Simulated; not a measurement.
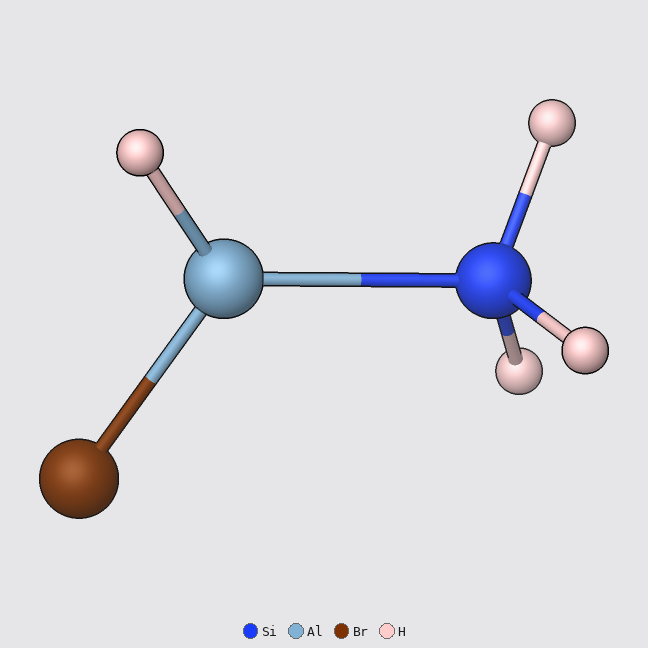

Rendered structure (ball-and-stick style). Every bond is drawn as one stick, whatever its order.

Describe the molecule.

Formula AlBrH₄Si. SMILES: `[SiH3][AlH][Br]`. Among its groups: Si–H bond. This geometry has C1 symmetry. Coordination: 1 Si tetrahedral; 1 Al trigonal planar.

More results for the same structure follow; atom numbers are the same in all pictures, views and colours differ. Computed geometry: PBE0-D4/def2-TZVP optimisation.

### Shape

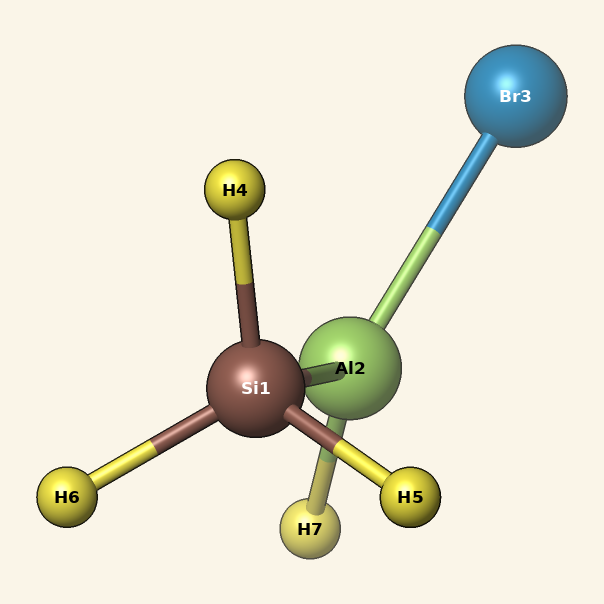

Al2 lies behind Si1. The molecule seen a little off the Si1–Al2 bond, Si1 in front. Atoms fade into the background with distance from the viewer.

What is the torsion angle H4–Si1–Al2–Br3? The sign is positive where the front bond must turn clockwise to cover the back bond.

26°, synperiplanar.

### Charges

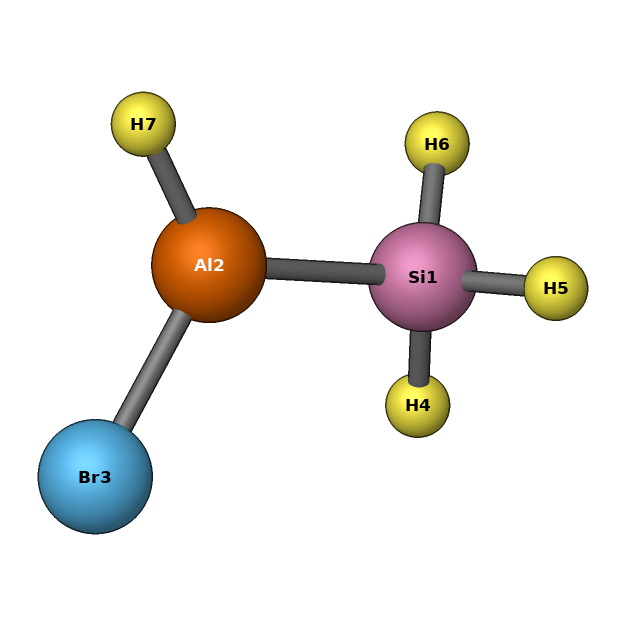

The questions are on Mulliken charges. Properties computed with RKS r2SCAN-D4/def2-TZVPP.

Give the Mulliken charges atom by atom.

```csv
atom,value (e)
Si1,0.03
Al2,0.54
Br3,−0.25
H4,−0.05
H5,−0.06
H6,−0.06
H7,−0.15
```

### Electronic properties

Method: RKS B3LYP-D4/def2-TZVPP.

What does the calculation give?

- dipole moment: 1.23 D
- HOMO energy (Kohn–Sham orbital): −7.51 eV
- LUMO energy (Kohn–Sham orbital): −2.26 eV
- HOMO–LUMO gap: 5.26 eV
- dispersion correction: −22.2 kJ/mol

### Vibrations

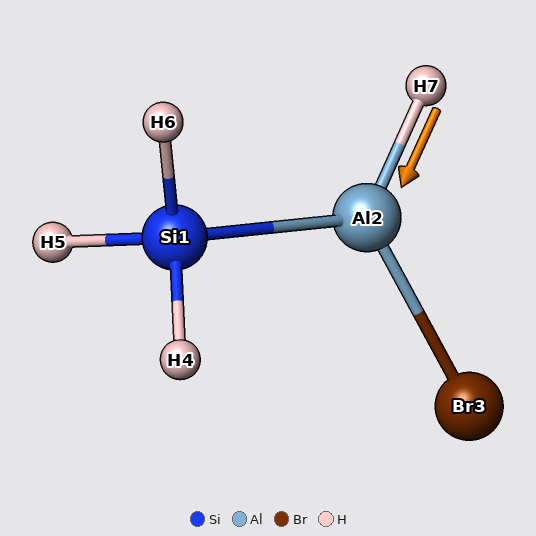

The arrows show one normal mode. Harmonic vibrations computed with RKS PBE0-D4/def2-TZVP at a stationary point of the same level.

Describe the motion.

Mostly Al–H stretching.

Estimate its harmonic wavenumber.

1940 cm⁻¹; it is mode 12 of 15 counted from the lowest.

Mulliken values depend strongly on the basis set and can even reverse the polarity of a bond.

Wall time of the runs with 7 atoms in the input: r2SCAN-D4/def2-TZVPP single point, 4.2 s; B3LYP-D4/def2-TZVPP single point, 4.9 s; PBE0-D4/def2-TZVP relaxation, 19 s; PBE0-D4/def2-TZVP vibrational analysis, 98 s. They ran on 2 threads of AMD EPYC 7B13. Launch command: `dft run in.yaml --threads 2 --pin off --events-out ev --progress --plain --max-ram 4352MiB`. Each time covers all that its run computed. The hosts were shared with other jobs. The program was a development build.
